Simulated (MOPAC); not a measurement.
## Energy and gradient calculation of BPH6

System: BPH6 (B(PH3)H3).
Method: AM1, closed shell (MOPAC 23.2.5).

The geometry comes from this level: GFN2-xTB.

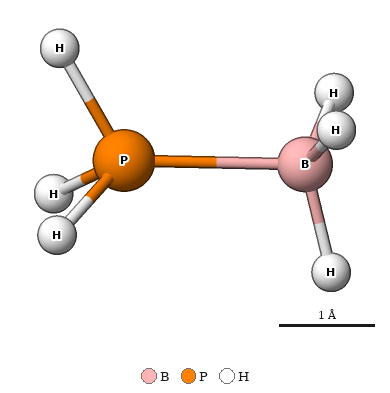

**Figure 1.** The input geometry (ball-and-stick view, seen at a tilt). Bond lengths as drawn: B–H 1.19 Å, B–P 1.91 Å and H–P 1.39 Å.

**Input file (calc.mop)**
```
AM1 DISP GRADIENTS BONDS 1SCF AUX(PRECISION=6) THREADS=1
gradient of BH6P

B -0.004140 1 0.009780 1 -1.104760 1
P 0.000940 1 -0.006010 1 0.801710 1
H 0.666740 1 0.979640 1 1.514180 1
H 0.533980 1 -1.081780 1 1.495680 1
H -1.183970 1 0.064230 1 1.517500 1
H 1.146420 1 -0.047370 1 -1.409760 1
H -0.529480 1 1.037440 1 -1.400820 1
H -0.630480 1 -0.955930 1 -1.413720 1
```

Run on 1 thread of AMD EPYC (Zen 4), 64 GiB of memory available, shared host.

Launch command:
```bash
mopac calc.mop
```

**Log**
```
MOPAC v23.2.5
AM1 CALCULATION RESULTS

 *  AM1        - The AM1 Hamiltonian to be used
 *  1SCF       - DO 1 SCF AND THEN STOP
 *  THREADS=1  - MULTI-THREADING NOT USED
 *  AUX        - OUTPUT AUXILIARY INFORMATION
 *  GRADIENTS  - ALL GRADIENTS TO BE PRINTED
 *  DISP       - PRINT DISPERSION AND HYDROGEN BOND ENERGIES
 *  BONDS      - FINAL BOND-ORDER MATRIX TO BE PRINTED
AM1 DISP GRADIENTS BONDS 1SCF AUX(PRECISION=6) THREADS=1
 gradient of BH6P

   ATOM   CHEMICAL          X               Y               Z
  NUMBER   SYMBOL      (ANGSTROMS)     (ANGSTROMS)     (ANGSTROMS)

     1       B         -0.00414000  *   0.00978000  *  -1.10476000  *
     2       P          0.00094000  *  -0.00601000  *   0.80171000  *
     3       H          0.66674000  *   0.97964000  *   1.51418000  *
     4       H          0.53398000  *  -1.08178000  *   1.49568000  *
     5       H         -1.18397000  *   0.06423000  *   1.51750000  *
     6       H          1.14642000  *  -0.04737000  *  -1.40976000  *
     7       H         -0.52948000  *   1.03744000  *  -1.40082000  *
     8       H         -0.63048000  *  -0.95593000  *  -1.41372000  *

          CARTESIAN COORDINATES

    NO.       ATOM           X           Y           Z

     1         B         -0.0041      0.0098     -1.1048
     2         P          0.0009     -0.0060      0.8017
     3         H          0.6667      0.9796      1.5142
     4         H          0.5340     -1.0818      1.4957
     5         H         -1.1840      0.0642      1.5175
     6         H          1.1464     -0.0474     -1.4098
     7         H         -0.5295      1.0374     -1.4008
     8         H         -0.6305     -0.9559     -1.4137

           Empirical Formula: H6 B P  =     8 atoms

      MOLECULAR POINT GROUP   :   C3v

      RHF CALCULATION, NO. OF DOUBLY OCCUPIED LEVELS = 7

 -------------------------------------------------------------------------------
 AM1 DISP GRADIENTS BONDS 1SCF AUX(PRECISION=6) THREADS=1
 gradient of BH6P

     1SCF WAS SPECIFIED, SO BFGS WAS NOT USED
     SCF FIELD WAS ACHIEVED

                              AM1 CALCULATION

          FINAL HEAT OF FORMATION =         26.95110 KCAL/MOL =     112.76342 KJ/MOL

          TOTAL ENERGY            =      -6412.71463 KCAL/MOL = ELECTRONIC ENERGY + CORE-CORE REPULSION
          ENERGY OF ATOMS         =       6439.66573 KCAL/MOL
                              SUM =         26.95110 KCAL/MOL
          DISPERSION ENERGY       =          0.00000 KCAL/MOL
                              SUM =         26.95110 KCAL/MOL = FINAL HEAT OF FORMATION

          TOTAL ENERGY            =       -278.08163 EV
          ELECTRONIC ENERGY       =       -775.55631 EV
          CORE-CORE REPULSION     =        497.47469 EV
          COSMO AREA              =         88.17 SQUARE ANGSTROMS
          COSMO VOLUME            =         69.83 CUBIC ANGSTROMS

          GRADIENT NORM           =         44.95322          =       15.89336 PER ATOM
          IONIZATION POTENTIAL    =         10.576157 EV
          HOMO LUMO ENERGIES (EV) =        -10.576 -0.250
          NO. OF FILLED LEVELS    =          7
          MOLECULAR WEIGHT        =         47.8312         POINT GROUP:  C3v

          MOLECULAR DIMENSIONS (Angstroms)

            Atom       Atom       Distance
            H     6    H     5     3.74326
            H     7    H     4     3.41184
            H     8    H     3     3.26271

          SCF CALCULATIONS        =          1

          WALL-CLOCK TIME         =      0.008 SECONDS
          COMPUTATION TIME        =      0.007 SECONDS

          LARGEST ATOMIC GRADIENTS

          Atom     Label                     Cartesian Gradients           Cartesian Coordinates       |Gradient|
                                           X          Y          Z        X          Y          Z

             2       P                  -0.464      0.227    -18.185    0.00094   -0.00601    0.80171     18.192
             4       H                   5.188    -10.466     13.208    0.53398   -1.08178    1.49568     17.633
             3       H                   6.397      9.393     13.335    0.66674    0.97964    1.51418     17.521
             5       H                 -11.109      0.620     13.384   -1.18397    0.06423    1.51750     17.405
             7       H                   3.722     -7.265    -11.653   -0.52948    1.03744   -1.40082     14.228
             6       H                  -8.215      0.444    -11.504    1.14642   -0.04737   -1.40976     14.143
             8       H                   4.402      6.860    -11.523   -0.63048   -0.95593   -1.41372     14.114
             1       B                   0.078      0.187     12.936   -0.00414    0.00978   -1.10476     12.938

       FINAL  POINT  AND  DERIVATIVES

   PARAMETER     ATOM    TYPE            VALUE        GRADIENT
      1          1  B    CARTESIAN X    -0.004140      0.078452  KCAL/ANGSTROM
      2          1  B    CARTESIAN Y     0.009780      0.187158  KCAL/ANGSTROM
      3          1  B    CARTESIAN Z    -1.104760     12.936377  KCAL/ANGSTROM
      4          2  P    CARTESIAN X     0.000940     -0.463552  KCAL/ANGSTROM
      5          2  P    CARTESIAN Y    -0.006010      0.227124  KCAL/ANGSTROM
      6          2  P    CARTESIAN Z     0.801710    -18.184699  KCAL/ANGSTROM
      7          3  H    CARTESIAN X     0.666740      6.396789  KCAL/ANGSTROM
      8          3  H    CARTESIAN Y     0.979640      9.393467  KCAL/ANGSTROM
      9          3  H    CARTESIAN Z     1.514180     13.334962  KCAL/ANGSTROM
     10          4  H    CARTESIAN X     0.533980      5.187864  KCAL/ANGSTROM
     11          4  H    CARTESIAN Y    -1.081780    -10.465788  KCAL/ANGSTROM
     12          4  H    CARTESIAN Z     1.495680     13.208405  KCAL/ANGSTROM
     13          5  H    CARTESIAN X    -1.183970    -11.108804  KCAL/ANGSTROM
     14          5  H    CARTESIAN Y     0.064230      0.620164  KCAL/ANGSTROM
     15          5  H    CARTESIAN Z     1.517500     13.384067  KCAL/ANGSTROM
     16          6  H    CARTESIAN X     1.146420     -8.214696  KCAL/ANGSTROM
     17          6  H    CARTESIAN Y    -0.047370      0.443724  KCAL/ANGSTROM
     18          6  H    CARTESIAN Z    -1.409760    -11.503780  KCAL/ANGSTROM
     19          7  H    CARTESIAN X    -0.529480      3.722444  KCAL/ANGSTROM
     20          7  H    CARTESIAN Y     1.037440     -7.265425  KCAL/ANGSTROM
     21          7  H    CARTESIAN Z    -1.400820    -11.652668  KCAL/ANGSTROM
     22          8  H    CARTESIAN X    -0.630480      4.401502  KCAL/ANGSTROM
     23          8  H    CARTESIAN Y    -0.955930      6.859577  KCAL/ANGSTROM
     24          8  H    CARTESIAN Z    -1.413720    -11.522665  KCAL/ANGSTROM

   ATOM   CHEMICAL          X               Y               Z
  NUMBER   SYMBOL      (ANGSTROMS)     (ANGSTROMS)     (ANGSTROMS)

     1       B         -0.00414000  *   0.00978000  *  -1.10476000  *
     2       P          0.00094000  *  -0.00601000  *   0.80171000  *
     3       H          0.66674000  *   0.97964000  *   1.51418000  *
     4       H          0.53398000  *  -1.08178000  *   1.49568000  *
     5       H         -1.18397000  *   0.06423000  *   1.51750000  *
     6       H          1.14642000  *  -0.04737000  *  -1.40976000  *
     7       H         -0.52948000  *   1.03744000  *  -1.40082000  *
     8       H         -0.63048000  *  -0.95593000  *  -1.41372000  *

                             CARTESIAN COORDINATES

   1    B       -0.004140000     0.009780000    -1.104760000
   2    P        0.000940000    -0.006010000     0.801710000
   3    H        0.666740000     0.979640000     1.514180000
   4    H        0.533980000    -1.081780000     1.495680000
   5    H       -1.183970000     0.064230000     1.517500000
   6    H        1.146420000    -0.047370000    -1.409760000
   7    H       -0.529480000     1.037440000    -1.400820000
   8    H       -0.630480000    -0.955930000    -1.413720000

           Empirical Formula: H6 B P  =     8 atoms

      MOLECULAR POINT GROUP   :   C3v

                  EIGENVALUES
 -23.40908 -20.27835 -13.96744 -13.96613 -11.57940 -10.57967 -10.57616  -0.24975
   1.15111   1.15117   2.86494   5.07113   6.39986   6.40292

              NET ATOMIC CHARGES AND DIPOLE CONTRIBUTIONS

  ATOM NO.   TYPE          CHARGE      No. of ELECS.   s-Pop       p-Pop
    1          B          -0.091373        3.0914     1.21602     1.87535
    2          P           0.563097        4.4369     1.56885     2.86806
    3          H          -0.072082        1.0721     1.07208
    4          H          -0.071850        1.0719     1.07185
    5          H          -0.071936        1.0719     1.07194
    6          H          -0.085389        1.0854     1.08539
    7          H          -0.084965        1.0850     1.08496
    8          H          -0.085502        1.0855     1.08550
 DIPOLE           X         Y         Z       TOTAL
 POINT-CHG.     0.003    -0.020     2.819     2.819
 HYBRID         0.010    -0.016     1.718     1.719
 SUM            0.013    -0.036     4.537     4.538

          ATOMIC ORBITAL ELECTRON POPULATIONS

     Atom    s        px        py        pz
    1  B   1.21602   0.76809   0.76826   0.33901
    2  P   1.56885   0.89528   0.89545   1.07732
    3  H   1.07208
    4  H   1.07185
    5  H   1.07194
    6  H   1.08539
    7  H   1.08496
    8  H   1.08550

          BONDING CONTRIBUTION OF EACH M.O.

  1.3446  1.7174  2.0264  2.0263  1.6287  2.0612  2.0609 -1.9259 -1.9507 -1.9507
 -1.7726 -1.7090 -1.7782 -1.7782

            (VALENCIES)   BOND ORDERS

     1  B     (3.402)     7  H 0.931     6  H 0.930     8  H 0.931     2  P 0.568     5  H 0.014     3  H 0.014
                          4  H 0.014

     2  P     (3.501)     4  H 0.965     3  H 0.965     5  H 0.964     1  B 0.568     6  H 0.013     8  H 0.013
                          7  H 0.013

     3  H     (0.995)     2  P 0.965     1  B 0.014     8  H 0.012

     4  H     (0.995)     2  P 0.965     1  B 0.014     7  H 0.012

     5  H     (0.995)     2  P 0.964     1  B 0.014     6  H 0.012

     6  H     (0.993)     1  B 0.930     7  H 0.019     8  H 0.018     2  P 0.013     5  H 0.012

     7  H     (0.993)     1  B 0.931     6  H 0.019     8  H 0.018     2  P 0.013     4  H 0.012

     8  H     (0.993)     1  B 0.931     7  H 0.018     6  H 0.018     2  P 0.013     3  H 0.012

 *                    *
 * JOB ENDED NORMALLY *
 *                    *

 TOTAL JOB TIME:             0.01 SECONDS

 == MOPAC DONE ==
```

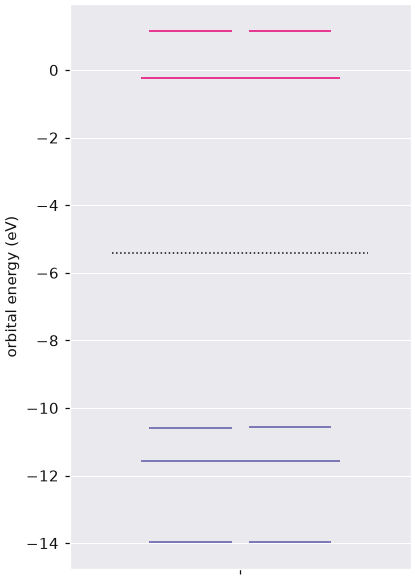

**Figure 2.** Orbital energies near the frontier; the dotted line parts filled from empty levels, and levels within 0.02 eV of each other stand side by side. Highest filled −10.58 eV, lowest empty −0.25 eV, 10.33 eV apart.

**Summary**

```tsv
quantity	value
outcome	converged
total energy	−10.219311 hartree
dispersion energy	0.000000 hartree
heat of formation	26.95 kcal/mol
basis functions	14
largest force	0.789 eV/Å
HOMO	−10.58 eV
LUMO	−0.25 eV
dipole moment	4.54 D
peak memory	0.12 GiB
```

**Notes**

MOPAC's energies along a path are heats of formation.
